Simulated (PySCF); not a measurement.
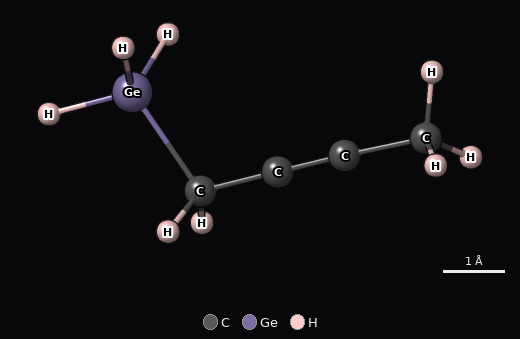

Figure 1. The starting structure (ball-and-stick view, seen at a tilt). Sticks mark near contacts. Bond lengths as drawn: C–C 1.21 to 1.46 Å, C–Ge 2.01 Å, C–H 1.07 to 1.11 Å and Ge–H 1.49 to 1.51 Å.

C4H8Ge: geometry relaxation

The run: geometry relaxation of C4H8Ge. Method and program: PBE0-D3(BJ)/def2-SVP geometry optimisation, gas phase (PySCF 2.14.0).

It belongs to a series of runs on one base structure; here: constitutional isomer.

Input:
```
{"job": {"xc": "PBE0", "basis": "def2-SVP", "d3": "d3bj", "grid": 1, "shake": 0.01, "kind": "geom"}, "charge": 0, "multiplicity": 1}
C      2.742020     0.633160    -0.263750
C      1.430590     0.069500     0.050750
C      0.361800    -0.428480     0.320370
C     -0.870190    -1.004420     0.641010
Ge    -2.402310     0.115510    -0.009090
H      3.279550     0.857300     0.643420
H      2.590320     1.596920    -0.800730
H      3.310930    -0.015420    -0.903070
H     -0.980870    -1.991430     0.205070
H     -0.994330    -1.137200     1.737330
H     -3.723880    -0.511180     0.354700
H     -2.359050     1.483520     0.625470
H     -2.378770     0.315340    -1.490400
```

The first line tells a small driver script what to run in PySCF; the rest is the geometry in Å.

Launched with:
```bash
OMP_NUM_THREADS=1 python <driver script> task.json out
```

Output:
```
step   0  E = -2233.34360625  max force = 0.041231
step   1  E = -2233.34904438  max force = 0.009668
step   2  E = -2233.34941600  max force = 0.003307
step   3  E = -2233.34944838  max force = 0.000751
step   4  E = -2233.34945550  max force = 0.000409
optimisation converged
```

Trajectory as extended XYZ (Å, eV, eV/Å), 5 frames, from step=0 to step=4:
```
13
Properties=species:S:1:pos:R:3:forces:R:3 step=0 energy=-60772.37499
C     2.7420    0.6332   -0.2637   -1.5666   0.9627  -0.2722
C     1.4306    0.0695    0.0508    0.6268   0.0745  -0.1437
C     0.3618   -0.4285    0.3204    1.5065   0.6109  -0.2937
C    -0.8702   -1.0044    0.6410   -2.1202  -0.0876   0.7460
Ge   -2.4023    0.1155   -0.0091    0.5173  -0.3288   0.5426
H     3.2795    0.8573    0.6434    0.5608   0.0607   0.6060
H     2.5903    1.5969   -0.8007    0.2198  -0.2890   0.1231
H     3.3109   -0.0154   -0.9031    0.5850  -0.5929  -0.4552
H    -0.9809   -1.9914    0.2051   -0.0971  -0.5785  -0.2962
H    -0.9943   -1.1372    1.7373   -0.0207   0.0976  -0.2398
H    -3.7239   -0.5112    0.3547   -0.5202  -0.3881   0.2040
H    -2.3590    1.4835    0.6255    0.1335   0.4843   0.3211
H    -2.3788    0.3153   -1.4904    0.1750  -0.0259  -0.8419
13
Properties=species:S:1:pos:R:3:forces:R:3 step=1 energy=-60772.52296
C     2.3589    0.6331   -0.3272    0.2803  -0.1391  -0.0078
C     1.1096   -0.0145    0.0256   -0.0076   0.0594   0.0061
C     0.0660   -0.5485    0.3339   -0.4566  -0.2526   0.1044
C    -1.2116   -1.1587    0.6970    0.4972   0.0755  -0.1314
Ge   -2.7207    0.0305    0.2741   -0.1486   0.0575  -0.1788
H     2.9493    0.8744    0.5756   -0.0506  -0.0267  -0.1134
H     2.1859    1.5707   -0.8734   -0.0145   0.0812  -0.0425
H     2.9810   -0.0188   -0.9714   -0.0979   0.1199   0.1237
H    -1.3546   -2.1160    0.1659   -0.0334   0.0754  -0.0205
H    -1.2289   -1.3926    1.7693   -0.0477  -0.0098   0.1711
H    -4.0509   -0.6487    0.6990    0.1447   0.0945  -0.0492
H    -2.5627    1.3815    1.0110   -0.0080  -0.1536  -0.0693
H    -2.7165    0.2596   -1.2596   -0.0573   0.0185   0.2076
13
Properties=species:S:1:pos:R:3:forces:R:3 step=2 energy=-60772.53308
C     2.3588    0.6321   -0.3285    0.0251  -0.0167  -0.0165
C     1.1070   -0.0149    0.0313   -0.0144   0.0360   0.0091
C     0.0642   -0.5524    0.3417   -0.0786  -0.0633   0.0164
C    -1.2053   -1.1609    0.7017    0.1701   0.0233   0.0146
Ge   -2.7184    0.0278    0.2654   -0.0020  -0.0261  -0.0366
H     2.9515    0.8774    0.5672   -0.0074  -0.0008  -0.0050
H     2.1838    1.5699   -0.8796   -0.0045  -0.0050   0.0048
H     2.9775   -0.0188   -0.9675   -0.0148   0.0072   0.0104
H    -1.3502   -2.1141    0.1669   -0.0244   0.0066  -0.0103
H    -1.2341   -1.3928    1.7797   -0.0411   0.0214  -0.0131
H    -4.0416   -0.6422    0.6860   -0.0077  -0.0053   0.0032
H    -2.5598    1.3635    1.0082    0.0109   0.0131   0.0171
H    -2.7287    0.2771   -1.2528   -0.0111   0.0098   0.0059
13
Properties=species:S:1:pos:R:3:forces:R:3 step=3 energy=-60772.53396
C     2.3575    0.6319   -0.3296   -0.0081   0.0023  -0.0046
C     1.1060   -0.0133    0.0347   -0.0105   0.0221   0.0048
C     0.0648   -0.5534    0.3459    0.0081  -0.0220   0.0016
C    -1.2020   -1.1616    0.7033    0.0386  -0.0035   0.0015
Ge   -2.7152    0.0264    0.2624   -0.0001  -0.0030   0.0032
H     2.9512    0.8805    0.5640    0.0030   0.0023   0.0065
H     2.1808    1.5678   -0.8833    0.0009  -0.0038   0.0017
H     2.9739   -0.0213   -0.9668    0.0031  -0.0079  -0.0073
H    -1.3492   -2.1137    0.1673   -0.0095  -0.0028   0.0001
H    -1.2411   -1.3905    1.7813   -0.0187   0.0117  -0.0076
H    -4.0387   -0.6444    0.6812   -0.0080  -0.0069   0.0028
H    -2.5546    1.3586    1.0127    0.0026   0.0069   0.0077
H    -2.7285    0.2847   -1.2532   -0.0014   0.0044  -0.0104
13
Properties=species:S:1:pos:R:3:forces:R:3 step=4 energy=-60772.53415
C     2.3571    0.6321   -0.3306   -0.0063   0.0005   0.0022
C     1.1060   -0.0120    0.0370   -0.0060   0.0137   0.0005
C     0.0662   -0.5545    0.3487    0.0210  -0.0101  -0.0004
C    -1.2004   -1.1624    0.7038   -0.0144  -0.0037  -0.0091
Ge   -2.7138    0.0262    0.2614    0.0011   0.0032   0.0071
H     2.9520    0.8831    0.5616    0.0023   0.0004   0.0019
H     2.1797    1.5665   -0.8865    0.0011  -0.0013  -0.0008
H     2.9721   -0.0235   -0.9670    0.0024  -0.0034  -0.0038
H    -1.3492   -2.1144    0.1680   -0.0003  -0.0015   0.0043
H    -1.2467   -1.3888    1.7818   -0.0012   0.0041   0.0004
H    -4.0376   -0.6466    0.6783   -0.0001  -0.0024  -0.0004
H    -2.5531    1.3562    1.0168   -0.0013  -0.0004   0.0009
H    -2.7275    0.2899   -1.2537    0.0014   0.0010  -0.0028
```

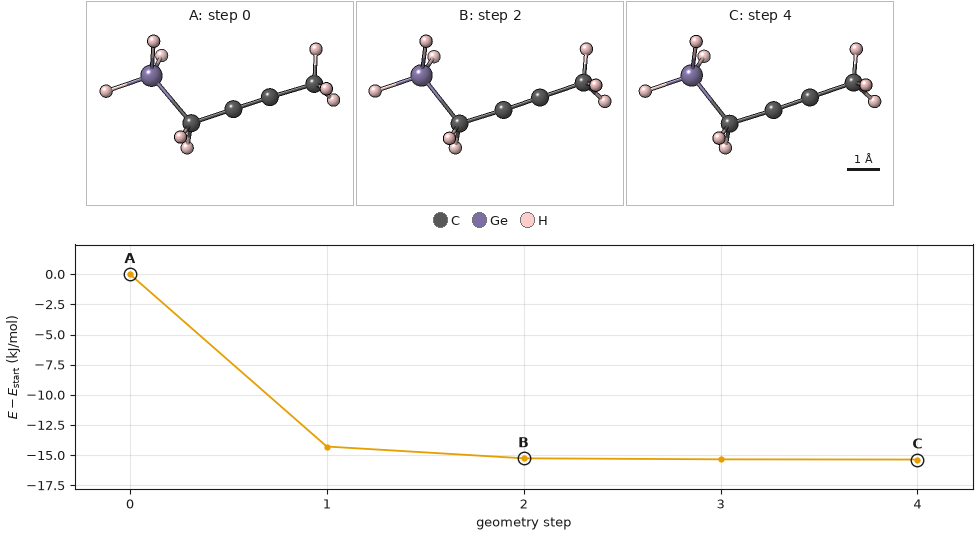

Figure 2. Frames of the relaxation (ball-and-stick view, seen at a tilt) above the curves, on which the letters mark them (steps are counted from 0).

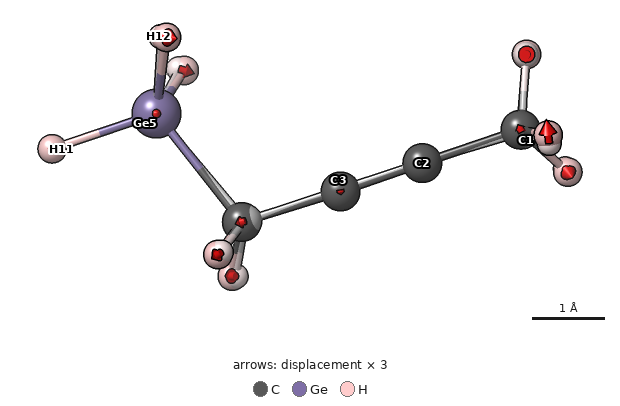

Figure 3. Start (faint) and end (solid) with the displacements as red arrows, magnified 3 times (ball-and-stick view, seen at a tilt). The two geometries are laid on each other by the best rigid fit. After 4 geometry steps the energy has fallen by 15.4 kJ/mol. The largest force component goes from 2.1 to 0.021 eV/Å. The atom that moves furthest after the best rigid fit is H6 (0.12 Å). Largest moves by element: H 0.12 Å, C 0.06 Å, Ge 0.03 Å. Among the contacts that change: C3–C4 1.397 → 1.449 Å, Ge5–H13 1.495 → 1.538 Å, Ge5–H11 1.507 → 1.542 Å, C4–Ge5 2.006 → 1.975 Å. Among the angles that change: H6–C1–H8 111.2° → 107.6°, C4–Ge5–H13 112.6° → 109.3°, C2–C1–H7 108.4° → 111.4°. (Atoms are counted from 1 in the order of the input.)

Summary:

| quantity | value |
| --- | --- |
| outcome | converged |
| total energy | −2233.349456 hartree |
| dipole moment | 0.42 D |
| point group | C1 |
| hardware | 1 CPU thread, shared host |
| wall time | 35 s |
| peak memory | 0.53 GiB |

Hardware: one thread of Arm Neoverse V1. The machine was shared with other jobs.
